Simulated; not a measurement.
**Tc of Cu-Os-Os-Cu stack of (100) layers from its phonons**

What Tc do the phonons of Cu-Os-Os-Cu stack of (100) layers give, and how does it depend on μ*? The cell shown first is a relaxed one, from steps not shown here.

Calculated with an electronic-structure code; DFT PBE, scalar-relativistic, plane waves, PAW; PAW set soft_1.

## (1) The cell after earlier relaxation steps

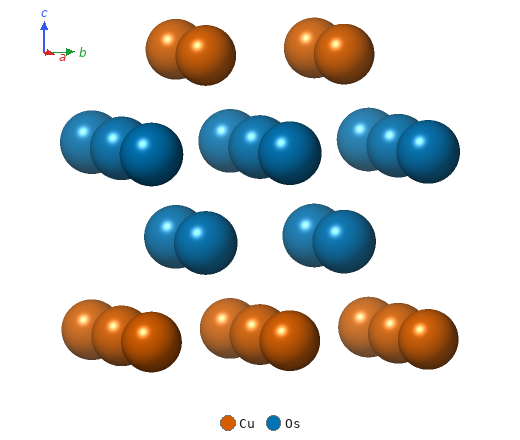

Start, viewed from the side, with the c axis up; copper orange, osmium blue. 2×2×1 cells are drawn. Some periodic images of atoms are drawn too.

The cell holds 4 atoms: 2 Cu and 2 Os. Its edges and angles: a = 2.714 Å, b = 2.714 Å, c = 35.295 Å, α = 90.0°, β = 90.0°, γ = 90.0°. Vacuum lies along c.

## (2) Electron–phonon run: q 3×3×1, k 9×9×1, scattering 12×12×1

The run that gives the couplings also evaluates McMillan's and Allen and Dynes's formulas and, where asked, the Eliashberg equations, over a range of μ*.

Input file input.yaml:

```yaml
crystal:
  lattice:
    - [2.7142996172, 0.0, 0.0]
    - [0.0, 2.7142996172, 0.0]
    - [0.0, 0.0, 35.2952772987]
  atoms:
    - { symbol: Cu, position: [0.0, 0.0, 0.1603232084] }
    - { symbol: Os, position: [0.5, 0.5, 0.2121763963] }
    - { symbol: Os, position: [0.0, 0.0, 0.2623244798] }
    - { symbol: Cu, position: [0.5, 0.5, 0.3141776677] }
  periodic: [true, true, false]
kpoints:
  mp_grid: { grid: [9, 9, 1] }
hamiltonian:
  xc: pbe
  pseudopotentials: { kind: paw, paw: { folder: soft_1 } }
scf:
  occupations: { method: methfessel_paxton, width: 0.2 }
output:
  eigenvalues: true
phonons:
  method: dfpt
  qmesh: [3, 3, 1]
  temperatures: { t_max: 1000, t_step: 50 }
  qpath:
    path: [[0.0, 0.0, 0.0], [0.0, 0.5, 0.0], [0.5, 0.5, 0.0], [0.0, 0.0, 0.0]]
    npoints: 10
  electrical_resistivity:
    mesh: [12, 12, 1]
    temperatures: [20.0, 50.0, 77.0, 100.0, 150.0, 200.0, 300.0, 400.0, 600.0, 800.0]
  superconductivity: { mesh: [12, 12, 1] }
```

On the command line:

```console
$ dft run input.yaml --threads 4 --pin off --max-ram 12288MiB --backend cpu --events-out ev --progress --plain --runs-dir out
```

Numbers of over 12 decimals in the logs are rounded to 6 here.

Log:

```text
Warning: crystal.symmetry: narrowed to the stabiliser of the run's FFT grids — unitary ops 16 → 8. A phonons.method: dfpt run fills in the rows of the dynamical matrix that it does not solve by its symmetry operations, which is exact only for operations that map its FFT grids onto themselves: filled in by any other, the frequencies could depend on the order in which like atoms are typed, or, by more than the grids' own error, on where the crystal sits among the grids' points. Excluded: 8 operations. The run can therefore solve more perturbations, solve them on more k-points, or both, and cost more. [rest of the remark cut]
Engine: dft, aarch64-unknown-linux-gnu
Pseudopotentials: kind: paw
Pseudopotential: Cu, paw, valence charge 19, recommended cutoff 420 eV (normal), soft_1/Cu.paw
Pseudopotential: Os, paw, valence charge 16, recommended cutoff 420 eV (normal), soft_1/Os.paw
Functional definition: PBE
  parameter kappa = 0.804
  parameter beta = 0.066725
  exchange = pbe_x(kappa = kappa, mu = beta*pi^2/3)
  correlation = pbe_c(beta = beta)
Crystal: 4 atoms, lattice volume = 260.035 Å³
Basis set: ecut = 420 eV, 5177 PW (Γ), exchange–correlation on 40×40×480 points (8 copies of the dense FFT grid, shifted against one another)
Bands: 42, of which v1, the nominal top of the filled ones, is band 35 counted from 1 (34 counted from 0)
Symmetry: 16 space group operations
k-points: 15 of 81 (irreducible under 8 space group operations)
Non-local potential: Cu, projectors of the file, l = 0: 3, l = 1: 2, l = 2: 3, l = 3: 1
Non-local potential: Os, projectors of the file, l = 0: 3, l = 1: 2, l = 2: 2, l = 3: 1
PAW form: soft (Blöchl's): semilocal exchange-correlation on the pseudo side does not see the compensation charge
PAW one-centre angular grid: Cu, 590 points (default); XC on 64 Gauss nodes
PAW one-centre angular grid: Os, 590 points (default); XC on 64 Gauss nodes
Initial density: superposition of atomic densities (neutral atoms: chi_scale 0, normalization atom)
Initial wavefunctions: pseudopotential atomic-orbital guess
Functional: x = pbe(κ = 0.804, μ = 0.219515), c = pbe(β = 0.066725)
SCF iter   1: F=—  HF=-36025.984423 eV  |F-HF|=—  |Δ(HF+E_count)|=         —  Δρ=1.89e-1  dr2=1.37e2  ethr=3.10e-3  ⟨swp⟩=16.6  Hψ=4641  notcnv=0
preconditioner: auto → LDOS  [metal: Δε(μ)=0.015 eV  Ē_g=5.877 eV  σ=0.200 eV  W_gap=0.06  n_scr=24 (ndim 8)  ℏωp=14.2 eV  f_vac=0.747  D(μ)=6.49/eV (n_scr^D=22)  β→1.0]
SCF iter   2: F=—  HF=-36022.366943 eV  |F-HF|=—  |Δ(HF+E_count)|=    3.62e0  S|Δr|=    0.00e0  Δρ=6.87e-2  dr2=1.45e1  ethr=3.10e-3  ⟨swp⟩=4.0  Hψ=1833  notcnv=0  defer=7
SCF iter   3: F=—  HF=-36021.098677 eV  |F-HF|=—  |Δ(HF+E_count)|=    1.27e0  S|Δr|=    0.00e0  Δρ=9.10e-2  dr2=1.78e1  ethr=3.10e-3  ⟨swp⟩=4.1  Hψ=1861  notcnv=0  defer=20
SCF iter   4: F=—  HF=-36019.730916 eV  |F-HF|=—  |Δ(HF+E_count)|=    1.37e0  S|Δr|=    0.00e0  Δρ=1.43e-2  dr2=1.23e0  ethr=3.10e-3  ⟨swp⟩=3.9  Hψ=1748  notcnv=0  defer=15
SCF iter   5: F=—  HF=-36019.858519 eV  |F-HF|=—  |Δ(HF+E_count)|=   1.28e-1  S|Δr|=    0.00e0  Δρ=5.65e-3  dr2=5.94e-2  ethr=1.76e-3  ⟨swp⟩=2.9  Hψ=941  notcnv=0  defer=20
SCF iter   6: F=—  HF=-36019.933576 eV  |F-HF|=—  |Δ(HF+E_count)|=   7.51e-2  S|Δr|=    0.00e0  Δρ=2.09e-3  dr2=8.67e-3  ethr=8.48e-5  ⟨swp⟩=3.8  Hψ=1585  notcnv=0  defer=22
SCF iter   7: F=—  HF=-36019.935089 eV  |F-HF|=—  |Δ(HF+E_count)|=   1.51e-3  S|Δr|=    0.00e0  Δρ=6.99e-4  dr2=3.17e-3  ethr=1.24e-5  ⟨swp⟩=3.7  Hψ=1384  notcnv=0  defer=22
SCF iter   8: F=—  HF=-36019.934714 eV  |F-HF|=—  |Δ(HF+E_count)|=   3.75e-4  S|Δr|=    0.00e0  Δρ=3.07e-4  dr2=6.36e-4  ethr=4.54e-6  ⟨swp⟩=2.7  Hψ=1018  notcnv=0  defer=22
SCF iter   9: F=—  HF=-36019.934692 eV  |F-HF|=—  |Δ(HF+E_count)|=   2.22e-5  S|Δr|=    0.00e0  Δρ=8.36e-5  dr2=1.62e-5  ethr=9.09e-7  ⟨swp⟩=2.3  Hψ=959  notcnv=0  defer=22
SCF iter  10: F=—  HF=-36019.934703 eV  |F-HF|=—  |Δ(HF+E_count)|=   1.16e-5  S|Δr|=    0.00e0  Δρ=2.30e-5  dr2=6.92e-6  ethr=2.31e-8  ⟨swp⟩=3.3  Hψ=1361  notcnv=0  defer=22
[...]
SCF 1 converged in 16 iterations: F = -36019.934808 eV  dr2 = 1.78e-12
  greatest PAW one-centre occupation: 1.000 electrons in one spin orbital (limit 2), on the Os atom at site 2 (counted from 0), in its partial waves of l = 0
phonons: the bands overlap, so this run is a metal and interpolates without the dipole-dipole term. If the crystal is really an insulator or semiconductor, its LO-TO splitting is missing
NSCF: frozen V_eff on 15 k-points
WARN: eigensolver did not converge (k=0): 1 band(s) unlocked after 2 eigensolves, warm-restarted (20 sweeps on the last) at ethr=2.97e-12 eV (storage-precision floor; scheduled 1.00e-12 eV) (lowest unlocked band 41, counted from 0; max residual 4.58e-4 eV among the unlocked bands, 4.58e-4 eV over every band; other slots of this pass that fall short are told together in one closing line; warning suppressed until the next SCF loop or pass starts)
WARN: eigensolver did not converge in 8 slots of this pass, the one above among them; of largest residual over every band (k=12): 1 band(s) unlocked (lowest unlocked band 41, counted from 0; max residual 1.81e-3 eV among the unlocked bands, 1.81e-3 eV over every band); of lowest unlocked band (k=0): band 41
NSCF: frozen V_eff on 25 k-points
DFPT response loops at q = (0, 0, 0) (fractional): preconditioner auto → none (partly filled bands, converged f_vac=0.749); β = 0.50; Broyden in place of MSR1
NSCF: frozen V_eff on 90 k-points
DFPT response loops at q = (0, 0.333333, 0) (fractional): mixed as the last ones told, above
NSCF: frozen V_eff on 162 k-points
DFPT response loops at q = (0.333333, 0.333333, 0) (fractional): mixed as the last ones told, above
k-points: 15 of 81
[...]
SCF iter   7: F=—  HF=-36019.935089 eV  |F-HF|=—  |Δ(HF+E_count)|=   1.51e-3  S|Δr|=    0.00e0  Δρ=6.99e-4  dr2=3.17e-3  ethr=1.24e-5  ⟨swp⟩=3.7  Hψ=1384  notcnv=0  defer=22
SCF iter   8: F=—  HF=-36019.934714 eV  |F-HF|=—  |Δ(HF+E_count)|=   3.75e-4  S|Δr|=    0.00e0  Δρ=3.07e-4  dr2=6.36e-4  ethr=4.54e-6  ⟨swp⟩=2.7  Hψ=1018  notcnv=0  defer=22
SCF iter   9: F=—  HF=-36019.934692 eV  |F-HF|=—  |Δ(HF+E_count)|=   2.22e-5  S|Δr|=    0.00e0  Δρ=8.36e-5  dr2=1.62e-5  ethr=9.09e-7  ⟨swp⟩=2.3  Hψ=959  notcnv=0  defer=22
SCF iter  10: F=—  HF=-36019.934703 eV  |F-HF|=—  |Δ(HF+E_count)|=   1.16e-5  S|Δr|=    0.00e0  Δρ=2.30e-5  dr2=6.92e-6  ethr=2.31e-8  ⟨swp⟩=3.3  Hψ=1361  notcnv=0  defer=22
SCF iter  11: F=—  HF=-36019.934699 eV  |F-HF|=—  |Δ(HF+E_count)|=   4.52e-6  S|Δr|=    0.00e0  Δρ=5.68e-6  dr2=6.94e-8  ethr=9.89e-9  ⟨swp⟩=3.1  Hψ=1197  notcnv=0  defer=22
[...]
--- Electrical resistivity: potentials and phonons of a 3×3×1 supercell ---
  scattering by harmonic phonons alone, with no dipole-dipole term; scattering by other electrons, impurities, surfaces and spin disorder is left out, and so is spin–orbit coupling
  the resistivity is that of a variational response, whose dependence on the energy is improved iteratively
  tensors lie in the sheet's plane, the Hall coefficient along its normal; that, the resistivity and the plasma energy are of the whole cell, vacuum included; the cell is 35.295 Å high
  at the Fermi level of each mesh (of a tensor half of its trace):
           mesh   spin    states/(eV spin)  plasma energy (eV)         λ      λ_tr    ħω_log (meV)
        12×12×1                     1.8384              3.5403    0.4464    0.4405          14.952
          6×6×1                     1.7734              4.0707    0.4223    0.4329          15.206
          3×3×1                    44.2102              3.1824   62.9855   11.6684          16.647
  resistivity on the deck's mesh, µΩ·cm:
     T (K)       trace/2  mesh converged            xx            yy            zz    lowest order   relaxation time
     20.00     5.8858e-2              no     5.8858e-2     5.8858e-2      0.0000e0       1.1711e-1         7.8048e-2
     50.00      1.9189e0              no      1.9189e0      1.9189e0      0.0000e0        2.6362e0          1.9128e0
     77.00      5.6323e0              no      5.6323e0      5.6323e0      0.0000e0        6.6759e0          5.5191e0
    100.00      9.1991e0              no      9.1991e0      9.1991e0      0.0000e0        1.0375e1          9.0124e0
    150.00      1.6791e1              no      1.6791e1      1.6791e1      0.0000e0        1.8274e1          1.6468e1
    200.00      2.3975e1              no      2.3975e1      2.3975e1      0.0000e0        2.5874e1          2.3518e1
    300.00      3.7709e1              no      3.7709e1      3.7709e1      0.0000e0        4.0627e1          3.6978e1
    400.00      5.1081e1              no      5.1081e1      5.1081e1      0.0000e0        5.5191e1          5.0061e1
    600.00      7.7178e1              no      7.7178e1      7.7178e1      0.0000e0        8.4289e1          7.5509e1
    800.00      1.0252e2              no      1.0252e2      1.0252e2      0.0000e0        1.1358e2          1.0009e2
  sheet resistance at 20 K: 0.1668 Ω
  mean free path at 20 K (of a tensor half of its trace): 4945 nm by what each carries, 3444 by the Fermi surface alone
  sheet resistance at 50 K: 5.437 Ω
  mean free path at 50 K (of a tensor half of its trace): 145 nm by what each carries, 106 by the Fermi surface alone
  sheet resistance at 77 K: 15.96 Ω
  mean free path at 77 K (of a tensor half of its trace): 46.2 nm by what each carries, 36.0 by the Fermi surface alone
  sheet resistance at 100 K: 26.06 Ω
  mean free path at 100 K (of a tensor half of its trace): 27.4 nm by what each carries, 22.0 by the Fermi surface alone
  sheet resistance at 150 K: 47.57 Ω
  mean free path at 150 K (of a tensor half of its trace): 14.6 nm by what each carries, 12.1 by the Fermi surface alone
  sheet resistance at 200 K: 67.93 Ω
  mean free path at 200 K (of a tensor half of its trace): 10.2 nm by what each carries, 8.45 by the Fermi surface alone
  sheet resistance at 300 K: 106.8 Ω
  mean free path at 300 K (of a tensor half of its trace): 6.52 nm by what each carries, 5.38 by the Fermi surface alone
  sheet resistance at 400 K: 144.7 Ω
  mean free path at 400 K (of a tensor half of its trace): 4.87 nm by what each carries, 3.97 by the Fermi surface alone
  Hall coefficient in a weak field at 400 K (along the normal): 2.159e-10 m³/C (as a tensor it moves by 19.0 % between the two finest meshes); by each state's relaxation time: 2.011e-10 m³/C; by a constant relaxation time: 1.598e-10 m³/C
  sheet resistance at 600 K: 218.7 Ω
  mean free path at 600 K (of a tensor half of its trace): 3.33 nm by what each carries, 2.63 by the Fermi surface alone
  Hall coefficient in a weak field at 600 K (along the normal): 3.264e-10 m³/C (as a tensor it moves by 0.8 % between the two finest meshes); by each state's relaxation time: 3.005e-10 m³/C; by a constant relaxation time: 2.110e-10 m³/C
  sheet resistance at 800 K: 290.5 Ω
  mean free path at 800 K (of a tensor half of its trace): 2.60 nm by what each carries, 1.98 by the Fermi surface alone
  Hall coefficient in a weak field at 800 K (along the normal): 4.408e-10 m³/C (as a tensor it moves by 4.4 % between the two finest meshes); by each state's relaxation time: 4.039e-10 m³/C; by a constant relaxation time: 2.611e-10 m³/C
  the resistivity times a path that all electrons share, by the Fermi surface of the deck's mesh alone (half of the trace): 2.027e-15 Ω·m²
  not converged in the mesh (λ; λ_tr; the resistivity at 20 K by 36.10 %; the resistivity at 50 K by 22.03 %; the resistivity at 77 K by 22.88 %; the resistivity at 100 K by 23.37 %; the resistivity at 150 K by 23.74 %; the resistivity at 200 K by 23.72 %; the resistivity at 300 K by 23.28 %; the resistivity at 400 K by 22.53 %; the resistivity at 600 K by 20.60 %; the resistivity at 800 K by 18.78 %): between neighb [...]
  vibrations of 9 cells: unjudged by the run; compare a larger repeat
  the changes of the potential over all sites missed a rigid shift's by 0.34 % (the site terms' by 0.01 %)
--- Superconductivity: potentials and phonons of a 3×3×1 supercell ---
           mesh         λ    ħω_log (meV)  μ* declared at (meV)
        12×12×1    0.4464          14.952               16.925
          6×6×1    0.4223          15.206               16.905
          3×3×1   62.9855          16.647               16.805
  λ by the species' shares of the modes' patterns: Cu 0.1887, Os 0.2577
  with the Fermi level up to 27.5 meV (the hardest mode) off, states and modes as they are: density of states 1.7702 to 1.8567 /eV of one spin and cell, λ 0.4235 to 0.4702
  transition temperature on the deck's mesh (K), isotropic and anisotropic, restricted to the Fermi surface (FSR) and over the full bandwidth (FBW), and the last with the density of states resolved in a narrower window:
        μ*   McMillan   Allen–Dynes      iso. FSR      iso. FBW    aniso. FSR    aniso. FBW  narrow window
      0.08      1.830         1.866         1.723         1.721         3.592         3.658          3.657
      0.10      1.290         1.313         1.177         1.176         3.018         3.080          3.080
      0.12      0.855         0.869         0.758         0.755         2.540         2.597          2.598
      0.13      0.677         0.688         0.591         0.589         2.333         2.388          2.389
      0.14      0.524         0.532         0.452         0.449         2.147         2.199          2.200
      0.16      0.290         0.294         0.245         0.242         1.828         1.875          1.876
      0.20      0.055         0.056    none_found    none_found         1.366         1.403          1.406
  none_found: no transition down to 0.1 K
  isotope coefficients −∂ln Tc/∂ln M under μ* = 0.13, the force constants as they are, of the isotropic transitions restricted to the Fermi surface and over the full bandwidth: Cu 0.052 and 0.052, Os 0.230 and 0.230
  gaps at the Fermi level over the full bandwidth under μ* = 0.1, 0.770 K: 0.100 to 0.732 meV
  gaps at the Fermi level over the full bandwidth under μ* = 0.13, 0.597 K: 0.043 to 0.553 meV
  gaps at the Fermi level over the full bandwidth under μ* = 0.16, 0.469 K: 0.009 to 0.420 meV
  not converged in the mesh (λ, the transition temperature): between neighbouring meshes, the two finest first, λ moves by 5.40 % and 14815.07 % and the anisotropic transition temperature over the full bandwidth at μ* = 0.13 by 64.99 % and 25581.93 %; converged means that the two finest part by at most 2.00 % and 5.00 %
  vibrations of 9 cells: unjudged by the run; compare a larger repeat
  the changes of the potential over all sites missed a rigid shift's by 0.34 % (the site terms' by 0.01 %)
[key lines of the parts left out:]
SCF converged after 16 iterations
Free energy (F): -36019.934808 eV
Fermi energy:    -4.378172 eV
```

Elapsed: 11 min, on 4 threads of Arm Neoverse V1, shared host; peak memory 3.9 GiB.

Reading the cycles: dr2 is the Hartree energy of the density residual (eV), the measure of convergence; HF is the Harris–Foulkes estimate of the energy, which meets the free energy F at convergence.

This step gave:

```
metallic on mesh                                                               : yes
gap on the k-mesh                                                              : 0 eV
zero point energy                                                              : 0.1061 eV/cell
share of imaginary modes in the plain interpolation between solved wavevectors : 0
highest frequency, solved or plainly interpolated                              : 222.5 cm⁻¹
cell height                                                                    : 35.30 Å
sheet resistance 300K                                                          : 106.8 Ω/square, mean in the plane
resistivity at 300 K                                                           : 37.71 μΩ cm, mean of the axes, of the whole cell with its vacuum
coupling constant λ                                                            : 0.4464
density of states at the Fermi level                                           : 1.838 states/eV a spin and cell
log mean phonon energy ħω_log                                                  : 14.95 meV
transport coupling constant λ_tr                                               : 0.4405, 0.4405, 0 (xx, yy, zz)
Drude plasma energy                                                            : 3.54, 3.54, 0 eV (xx, yy, zz), of the whole cell with its vacuum
second-moment phonon energy ħω₂                                                : 16.93 meV
```

An empty cell: under 1 mK by a formula, or no transition down to the floor of the Eliashberg search. Transition temperatures:

```csv
μ*,McMillan Tc (K),Allen–Dynes Tc (K),isotropic Fermi-surface Tc (K),isotropic full bandwidth Tc (K),anisotropic Fermi-surface Tc (K),anisotropic full bandwidth Tc (K),anisotropic narrow window Tc (K)
0.08,1.83,1.87,1.72,1.72,3.59,3.66,3.66
0.1,1.29,1.31,1.18,1.18,3.02,3.08,3.08
0.12,0.855,0.869,0.758,0.755,2.54,2.6,2.6
0.13,0.677,0.688,0.591,0.589,2.33,2.39,2.39
0.14,0.524,0.532,0.452,0.449,2.15,2.2,2.2
0.16,0.29,0.294,0.245,0.242,1.83,1.87,1.88
0.2,0.0551,0.0557,-,-,1.37,1.4,1.41
```

[end of part 1 of 2]

[Logs are printed without paths, hosts, clocks, repeated set-up lines and the standing remarks that a program may print on its own settings, such as how far it seeks lower states.]

[Hosts, paths, dates, database ids (printed as entryN), source tags and the programs' standing remarks are cut or masked in the printed files.]
